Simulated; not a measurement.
# What other settings do to the phonons of LiCl (model cell, started as NiAs type)

Aim: a phonon run on LiCl (model cell, started as NiAs type) at the usual settings, then tests of other inputs against it.

Method: DFT PBEsol, scalar-relativistic, plane waves, PAW.

The structure was built from a prototype and need not be the compound's stable phase.

**1. The starting structure**

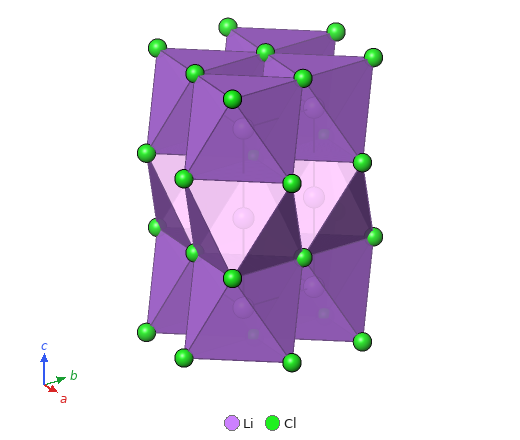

Start, viewed slightly off an axis; lithium purple, chlorine green. Some periodic images of atoms are drawn too.

**2. The dispersion**

The cell comes from relaxations at this level that are not shown. The mesh has a single point along some directions, so zone-edge points there are not solved. Linear response on a 3×3×1 q mesh gives force constants as far as a supercell of that size would.

Input file input.yaml:

```yaml
crystal:
  lattice:
    - [3.5400455173, 2.8987e-06, 0.0]
    - [-1.770025269, 3.0657678992, 0.0]
    - [0.0, 0.0, 5.9747085863]
  atoms:
    - { symbol: Li, position: [0.0, 0.0, 0.0] }
    - { symbol: Li, position: [0.0, 0.0, 0.5] }
    - { symbol: Cl, position: [0.3333333333, 0.6666666667, 0.25] }
    - { symbol: Cl, position: [0.6666666667, 0.3333333333, 0.75] }
kpoints:
  mp_grid: { grid: [6, 6, 4] }
hamiltonian:
  xc: pbesol
scf:
  occupations: { method: fixed }
output:
  eigenvalues: true
phonons:
  method: dfpt
  dielectric: true
  rigid_motions: translations
  raman: true
  qmesh: [3, 3, 1]
  temperatures: { t_max: 1000, t_step: 50 }
  qpath:
    path:
      - [[0.0, 0.0, 0.0], [0.5, 0.0, 0.0], [0.33333333, 0.33333333, 0.0], [0.0, 0.0, 0.0], [0.0, 0.0, 0.5], [0.5, 0.0, 0.5], [0.33333333, 0.33333333, 0.5], [0.0, 0.0, 0.5]]
      - [[0.5, 0.0, 0.5], [0.5, 0.0, 0.0]]
      - [[0.33333333, 0.33333333, 0.5], [0.33333333, 0.33333333, 0.0]]
    npoints: 10
```

Command:

```
> dft run input.yaml --threads 4 --pin off --max-ram 7168MiB --backend cpu --events-out ev --progress --plain --runs-dir out
```

Numbers of over 12 decimals in the logs are rounded to 6 here.

The program printed:

```text
Warning: phonons: the dynamical matrix that this run interpolates holds no multipole term above the dipole-dipole one, and a site of this crystal is no centre of inversion, so its interpolated transverse optical and acoustic branches and sound speeds can stay off near Gamma, and the density of states and the thermodynamics with them. What a run solves at a wave vector of phonons.qpoints, Gamma apart, where the deck admits one, is free of this, and under fd what a larger phonons.supercell samples
Engine: dft, x86_64-unknown-linux-gnu
Pseudopotentials: kind: paw
Pseudopotential: Li, paw, valence charge 3, recommended cutoff 420 eV (normal), Li.paw
Pseudopotential: Cl, paw, valence charge 7, recommended cutoff 420 eV (normal), Cl.paw
Functional definition: PBEsol
  exchange = pbesol_x
  correlation = pbesol_c
Crystal: 4 atoms, lattice volume = 64.843 Å³
Basis set: ecut = 420 eV, 1285 PW (Γ), exchange–correlation on 48×48×80 points (8 copies of the dense FFT grid, shifted against one another)
Bands: 14, of which v1, the nominal top of the filled ones, is band 10 counted from 1 (9 counted from 0)
Symmetry: 24 space group operations
k-points: 47 of 144 (irreducible under 2 space group operations, time reversal used)
Non-local potential: Li, projectors of the file, l = 0: 3, l = 1: 2, l = 2: 1
Non-local potential: Cl, projectors of the file, l = 0: 2, l = 1: 2, l = 2: 2
PAW form: soft (Blöchl's): semilocal exchange-correlation on the pseudo side does not see the compensation charge
PAW frozen core: Cl, regenerated for the run's functional, and the local potential with it (the file was generated under x = pbe(κ = 0.804, μ = 0.219515), c = pbe(β = 0.066725))
PAW one-centre angular grid: Li, 110 points (default); XC on 64 Gauss nodes
PAW one-centre angular grid: Cl, 110 points (default); XC on 64 Gauss nodes
Initial density: superposition of atomic densities (neutral atoms: chi_scale 0, normalization atom), corrected by the library's trained network
Initial wavefunctions: pseudopotential atomic-orbital guess
Functional: x = pbesol(κ = 0.804, μ = 0.123457), c = pbesol(β = 0.046)
SCF iter   1: F=—  HF=-2534.909898 eV  |F-HF|=—  |Δ(HF+E_count)|=         —  Δρ=3.87e-3  dr2=1.27e-2  ethr=1.77e-3  ⟨swp⟩=4.3  Hψ=2924  notcnv=0  defer=23
preconditioner: auto → none  [insulator: Δε(μ)=6.268 eV  Ē_g=12.937 eV  n_scr=10 (ndim 8)  ℏωp=18.4 eV  f_vac=0.000  ε∞_Penn≈3.0]
SCF iter   2: F=—  HF=-2534.903583 eV  |F-HF|=—  |Δ(HF+E_count)|=   6.32e-3  Δρ=1.16e-3  dr2=4.41e-4  ethr=6.37e-5  ⟨swp⟩=2.7  Hψ=1462  notcnv=0  defer=93
SCF iter   3: F=—  HF=-2534.903418 eV  |F-HF|=—  |Δ(HF+E_count)|=   1.66e-4  Δρ=3.94e-4  dr2=5.18e-5  ethr=2.21e-6  ⟨swp⟩=2.0  Hψ=1196  notcnv=0  defer=87
SCF iter   4: F=—  HF=-2534.903416 eV  |F-HF|=—  |Δ(HF+E_count)|=   1.36e-6  Δρ=3.91e-5  dr2=5.24e-7  ethr=2.59e-7  ⟨swp⟩=2.0  Hψ=752  notcnv=0  defer=6
SCF iter   5: F=—  HF=-2534.903416 eV  |F-HF|=—  |Δ(HF+E_count)|=   5.90e-7  Δρ=3.45e-6  dr2=4.16e-9  ethr=2.62e-9  ⟨swp⟩=2.7  Hψ=1204  notcnv=0
SCF iter   6: F=-2534.903416 eV  HF=-2534.903416 eV  |F-HF|=1.36e-12  |Δ(HF+E_count)|=   3.47e-9  Δρ=3.29e-7  dr2=5.25e-11  ethr=1.00e-12  ⟨swp⟩=7.7  Hψ=4080  notcnv=0
SCF 1 converged in 6 iterations: F = -2534.903416 eV  dr2 = 5.25e-11
  greatest PAW one-centre occupation: 0.999 electrons in one spin orbital (limit 2), on the Li atom at site 1 (counted from 0), in its partial waves of l = 0
DFPT response loops at Γ: preconditioner auto → none (the input reference at scf.mixing.eps_inf says where Resta's filter doesn't serve); β = 0.50; Broyden in place of MSR1
── the response to a field inside a basis, on 10×10×6 k-points: an SCF that follows is theirs, and a resumed run solves both again ──
Bands: 11, of which v1, the nominal top of the filled ones, is band 10 counted from 1 (9 counted from 0)
k-points: 90 of 600 (irreducible under 8 space group operations)
Initial density: handed on by an earlier stage of this run
Initial wavefunctions: pseudopotential atomic-orbital guess (no wavefunctions were taken with the density)
Eigensolver: Dense (90 Hₖ)
SCF iter   1: F=—  HF=-2534.901519 eV  |F-HF|=—  |Δ(HF+E_count)|=         —  Δρ=9.45e-5  dr2=8.14e-7  ethr=1.00e-1
preconditioner: auto → none  [insulator: Δε(μ)=6.454 eV  Ē_g=11.852 eV  n_scr=10 (ndim 8)  ℏωp=18.4 eV  f_vac=0.000  ε∞_Penn≈3.4]
SCF iter   2: F=—  HF=-2534.901520 eV  |F-HF|=—  |Δ(HF+E_count)|=   8.73e-7  Δρ=4.76e-5  dr2=2.01e-7  ethr=4.07e-9
SCF iter   3: F=—  HF=-2534.901520 eV  |F-HF|=—  |Δ(HF+E_count)|=   3.18e-7  Δρ=1.89e-6  dr2=2.63e-9  ethr=1.01e-9
SCF iter   4: F=-2534.901520 eV  HF=-2534.901520 eV  |F-HF|=3.96e-11  |Δ(HF+E_count)|=  6.09e-10  Δρ=4.62e-7  dr2=4.72e-11  ethr=1.32e-11
SCF 1 converged in 4 iterations: F = -2534.901520 eV  dr2 = 4.72e-11
DFPT response loops at Γ: mixed as the last ones told, above
DFPT response loops at Γ: mixed as the last ones told, above
NSCF: frozen V_eff on 21 k-points
NSCF: frozen V_eff on 288 k-points
DFPT response loops at q = (0, 0.333333, 0) (fractional): mixed as the last ones told, above
NSCF: frozen V_eff on 288 k-points
DFPT response loops at q = (0.333333, 0.333333, 0) (fractional): mixed as the last ones told, above
SCF converged after 6 iterations
Free energy (F): -2534.903416 eV
Harris-Foulkes:  -2534.903416 eV  (|F-HF|=1.36e-12)
Internal energy: -2534.903416 eV  (E = F + TS)
E sigma→0 (E₀):  -2534.903416 eV
Fermi energy:    2.053218 eV
--- Per-component energies (eV) ---
  E_band       = -199.453323
  E_kinetic    = 367.097065
  E_local      = -633.562650  (includes V_loc(G=0)·N_el)
  E_nonlocal   = -8.343685
  E_hartree    = 182.909195
  E_xc         = -234.541864
  E_vxc        = -272.144466  (∫ρ·V_xc dr)
  E_paw        = -1323.044004  (= ΣΔE_a)
  E_vpaw       = -18.318128  (= ΣTr[D̂ρ^β])
  E_aug_tail   = 0.000220  (compensation charges beyond the density's cutoff)
  E_ewald      = -885.574557
  E_core_change = 0.156864  (= ΣΔE_core)
  E_smearing   = -0.000000  (= −TS)
  E_closure    = 0.000000  (closes the sum)
  Σ components = -2534.903416   (vs F -2534.903416, Δ=0.00e0)
--- Band table (eV; the first three rows and the last of 47) ---
  k-point 0: bands = [... 6 lower, 1.8308, 1.8598, 2.0532, 2.0532, 8.3642, 8.6528, 12.1975, 12.1975]
  k-point 1: bands = [... 6 lower, 1.8642, 1.8642, 2.0217, 2.0217, 8.8354, 8.8374, 12.1666, 12.1666]
  k-point 2: bands = [... 6 lower, 1.9439, 1.9439, 1.9439, 1.9439, 9.1652, 9.1652, 12.3821, 12.3821]
  k-point 46: bands = [... 6 lower, 0.2834, 0.6814, 0.9993, 1.5033, 9.5714, 10.8007, 11.1451, 11.4121]
--- Phonons (Γ-DFPT): 4 representative perturbations + reference, on 47 of 144 k-points (Σ response iterations 15) ---
  k mesh reduced under 2 symmetry operations, with k and −k counted as one. Each operation leaves every solved perturbation unchanged. A smaller set is not considered because the run solves the response to a homogeneous field
  ASR residual: 3.916e-4 → 0.000e0 eV/Å²; symmetrization residual: 3.401e-5 eV/Å²
  ASR residual per site (eV/Å²): 1.92e-5 1.92e-5 3.92e-4 3.92e-4
  Γ frequencies (cm⁻¹): 0.00 0.00 0.00 121.35 121.35 179.46 179.46 201.26 212.74 221.09 221.09 451.90
  ε∞ (high-frequency dielectric tensor):
        3.081860    -0.000000     0.000000
       -0.000000     3.081860     0.000000
        0.000000     0.000000     3.073331
  ε⁰ (static dielectric tensor: ions relaxed, cell fixed):
       10.291231    -0.000000     0.000000
       -0.000000    10.291231     0.000000
        0.000000     0.000000    11.185985
  ε⁰ − ε∞ (ionic part):
        7.209371    -0.000000     0.000000
       -0.000000     7.209371     0.000000
        0.000000     0.000000     8.112653
  softest optical mode at Γ: 121.35 cm⁻¹; the repairs (sum rule, projections) moved no ω² at Γ by more than (4.36 cm⁻¹)²
  Born effective charges Z* (e; rows j = field, columns β = displacement):
    site 0:
         1.16084   -0.00000   -0.00000
        -0.00000    1.16084    0.00000
        -0.00000    0.00000    1.18496
    site 1:
         1.16084   -0.00000    0.00000
        -0.00000    1.16084   -0.00000
         0.00000   -0.00000    1.18496
    site 2:
        -1.16084    0.00000   -0.00000
         0.00000   -1.16084    0.00000
        -0.00000    0.00000   -1.18496
    site 3:
        -1.16084    0.00000   -0.00000
         0.00000   -1.16084    0.00000
        -0.00000    0.00000   -1.18496
  Z* charge neutrality: 6.011e-4 e pre-enforcement
  solved inside a basis spanned on kpoints, on 10×10×6 k-points: ε∞ is read to err by 6.7e-3, Z* by 7.6e-3 e (field_mesh: kpoints solves on kpoints); Z* is corrected for what the basis lacks
  Raman tensors (in the event stream and the table raman_tensors.tsv): an entry may err by 4.5e-4 Å², one of the second-order susceptibility by 4.1e-21 pm/V (basis, points and sum rule); their sum over the sites missed zero by 1.388e-16 Å² ahead of its enforcement
  optical modes at Γ without the LO–TO term, one row a degenerate level:
      ω (cm⁻¹)  modes    IR ((D/Å)²/amu)  static Raman (Å⁴/amu)  depolarisation
        121.35      2             0.0000                 0.1375           0.750
        179.46      2             0.0000                 0.0000               —
        201.26      1             0.0000                 0.0000               —
        212.74      1            11.1631                 0.0000               —
        221.09      2            21.4268                 0.0000               —
        451.90      1             0.0000                 0.0000               —
  optical modes at Γ + LO–TO along q̂ = [1.0000, 0.0000, 0.0000]:
      ω (cm⁻¹)  modes    IR ((D/Å)²/amu)  static Raman (Å⁴/amu)  depolarisation
        121.35      2             0.0000                 0.1375           0.750
        179.46      2             0.0000                 0.0000               —
        201.26      1             0.0000                 0.0000               —
        212.74      1            11.1631                 0.0000               —
        221.09      1            10.7134                 0.0000               —
        404.01      1            10.7134                 0.0000               —
        451.90      1             0.0000                 0.0000               —
  optical modes at Γ + LO–TO along q̂ = [0.0000, 1.0000, 0.0000]:
      ω (cm⁻¹)  modes    IR ((D/Å)²/amu)  static Raman (Å⁴/amu)  depolarisation
        121.35      2             0.0000                 0.1375           0.750
        179.46      2             0.0000                 0.0000               —
        201.26      1             0.0000                 0.0000               —
        212.74      1            11.1631                 0.0000               —
        221.09      1            10.7134                 0.0000               —
        404.01      1            10.7134                 0.0000               —
        451.90      1             0.0000                 0.0000               —
  optical modes at Γ + LO–TO along q̂ = [0.0000, 0.0000, 1.0000]:
      ω (cm⁻¹)  modes    IR ((D/Å)²/amu)  static Raman (Å⁴/amu)  depolarisation
        121.35      2             0.0000                 0.1375           0.750
        179.46      2             0.0000                 0.0000               —
        201.26      1             0.0000                 0.0000               —
        221.09      2            21.4268                 0.0000               —
        405.87      1            11.1631                 0.0000               —
        451.90      1             0.0000                 0.0000               —
--- Phonons (arbitrary-q DFPT): 3 irreducible q on the 3×3×1 mesh ---
  q = [0.0000, 0.0000, 0.0000] (star 1, of the zone-centre solve; hermiticity 2.18e-5, symmetrization 1.09e-5): -0.00 0.00 0.00 121.35 121.35 179.46 179.46 201.26 212.74 221.09 221.09 451.90
  q = [0.0000, 0.3333, 0.0000] (star 6, 6 solved perturbations in 651 linear systems a pass and spin channel, the states on 144 of 144 k-point pairs; hermiticity 2.93e-7, symmetrization 1.57e-7): 95.83 99.24 134.57 168.62 172.21 184.84 198.67 205.45 216.34 220.22 324.76 403.11
  q = [0.3333, 0.3333, 0.0000] (star 2, 4 solved perturbations in 316 linear systems a pass and spin channel, the states on 144 of 144 k-point pairs; hermiticity 3.10e-7, symmetrization 1.65e-7): 141.73 141.73 163.90 181.75 181.75 194.87 195.55 221.74 221.74 288.13 288.13 306.13
  sum rule: each row above includes the acoustic sum rule's correction from the zone centre's row sums; it moved no ω² by more than (1.73 cm⁻¹)²
  mesh force constants: q→R imaginary residual 1.29e-16; ASR residual 3.916e-4 → 0.000e0 eV/Å²; symmetrization residual 1.776e-15 eV/Å²
  interpolated dispersion: 94 rows × 12 modes
  density of states and harmonic sums: on the 21×21×11 q-mesh, interpolated from the force constants of a 3×3×1 supercell (with the dipole–dipole term)
  largest difference from the sums on the solved wave vectors: F 5.11e-2 eV, S 7.99e-5 and C_V 2.85e-5 eV/K
  zero-point energy: 0.151703 eV/cell   skipped modes (ω ≤ 0): 3   left out of the sums: 5.15e-5 of the cell's modes: C_V's classical limit lies that fraction below 3 k_B per atom; for a crystal, a wire or a layer, F and S can be off by more, and a phonons.interpolated_qmesh denser along its periods is the remedy for the sampling
```

The job ended after 99 s (4 threads of Intel Xeon Platinum 8488C (Sapphire Rapids), shared host; peak memory 1.1 GiB).

In the SCF lines HF is the Harris–Foulkes energy and dr2 the Hartree energy of the density residual, in eV; the loop may stop once dr2 is under the threshold and the program's other checks hold. Hψ counts applications of the Hamiltonian.

A gap read on the k-mesh alone can miss the band edges.

This step gave:

```yaml
gap_on_the_k_mesh: 6.311 eV
volume_per_atom: 16.21 Å³
sum_rule_residual_before_enforcement: 3.92e-4 eV/Å²
miss_of_the_charge_sum_rule: 6.01e-4 e
estimated_error_of_the_dielectric_tensor: 0.006659
estimated_error_of_the_born_charges: 0.007561 e
point_group: 6/mmm
highest_optical_mode_at_the_zone_centre_no_lo_to_term: 451.9 cm⁻¹
lowest_optical_zone_centre_mode: 121.3 cm⁻¹
mean_high_frequency_dielectric_constant: 3.079
largest_born_charge_third_of_the_trace: 1.169 e
mean_static_dielectric_constant: 10.59
top_of_the_zone_centre_spectrum_with_the_field: 451.9 cm⁻¹
lowest_mode_on_the_q_mesh_acoustic_modes_at_gamma_apart: 95.83 cm⁻¹
highest_frequency_at_a_solved_wavevector_no_lo_to_term_at_gamma: 451.9 cm⁻¹
```

Frequencies (cm⁻¹) solved at each irreducible wavevector; negative means imaginary. Frequencies by wavevector, by row:

| q in reciprocal lattice units | star | mode 1 | mode 2 | mode 3 | mode 4 | mode 10 | mode 11 | mode 12 |
| --- | --- | --- | --- | --- | --- | --- | --- | --- |
| 0 0 0 | 1 | 0 | 0 | 0 | 121.3 | 221.1 | 221.1 | 451.9 |
| 0 0.3333 0 | 6 | 95.8 | 99.2 | 134.6 | 168.6 | 220.2 | 324.8 | 403.1 |
| 0.3333 0.3333 0 | 2 | 141.7 | 141.7 | 163.9 | 181.8 | 288.1 | 288.1 | 306.1 |

Symmetry leaves 3 wavevectors to solve. The lowest mode among them, the acoustic zeros apart, lies at q = (0, 0.333, 0) and is real, 95.8 cm⁻¹.

[end of part 1 of 3]

[Logs are printed without paths, hosts, clocks, repeated set-up lines and the standing remarks that a program may print on its own settings, such as how far it seeks lower states.]

[Hosts, paths, dates, database ids (printed as entryN), source tags and the programs' standing remarks are cut or masked in the printed files.]
